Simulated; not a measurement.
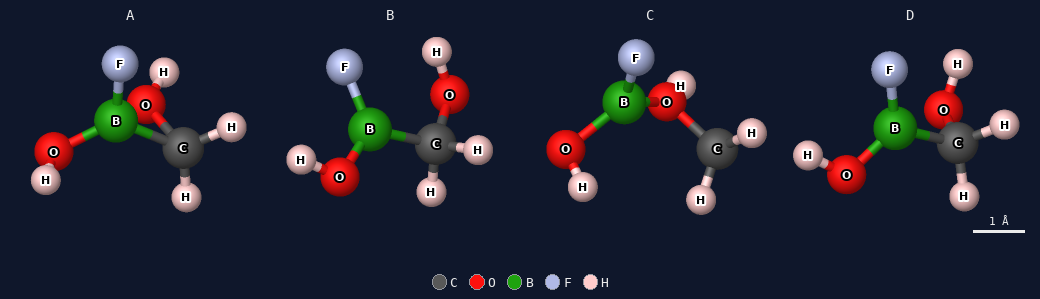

4 geometries from one relaxation of CH4BFO2, in shuffled order. A ball-and-stick model, seen from a free direction.

The run was meant to prepare an end point of a later path (hydrogen shift) calculation, from a guessed geometry; whether the relaxed structure still is that end point isn't judged here.

Computed with RKS r2SCANh-D4/6-31G*. Set-up: no spin polarisation; force threshold 0.02 eV/Å; at most 50 steps.

Order the frames from highest to lowest energy.

C, A, D, B. They are steps 0, 7, 14, 29, at +4.955 eV, +1.191 eV, +0.148 eV relative to the last. Over 28 accepted moves (29 points after the start) the energy falls by 4.955 eV. Largest force component: 4.9 eV/Å at the start, 0.02 eV/Å at the end. The line search rejected the trial step at point 25 of the run, counted from 0. The F atom moves most after the best rigid fit: 1.28 Å. By element the largest moves are F 1.28 Å, O 1.08 Å, H 1.00 Å, B 0.55 Å, C 0.47 Å. Among the contacts that change: B–O 1.441 → 2.505 Å, B–C 2.276 → 1.572 Å, B–O 1.506 → 1.351 Å, B–F 1.448 → 1.345 Å. New bonds form, among them: B–C (2.28 → 1.57 Å). Bonds break, among them: B–O (1.44 → 2.51 Å). Among the angles between lasting bonds that change: O–C–H 115.9° → 107.1°, C–O–H 99.5° → 107.0°, B–O–H 105.7° → 111.8°. Among other motions, groups turn about B–O by about 90°.

Run time: the r2SCANh-D4/6-31G* relaxation behind this (9 atoms in its input) took 2.4 min of wall time on 2 threads of Arm Neoverse N1, with a peak memory of 0.17 GiB. The command was `dft run input.yaml --threads 2 --pin off --max-ram 3072MiB --backend cpu --events-out ev --progress --plain --runs-dir out`. The host was shared, so the time is rough. The program was a development build.
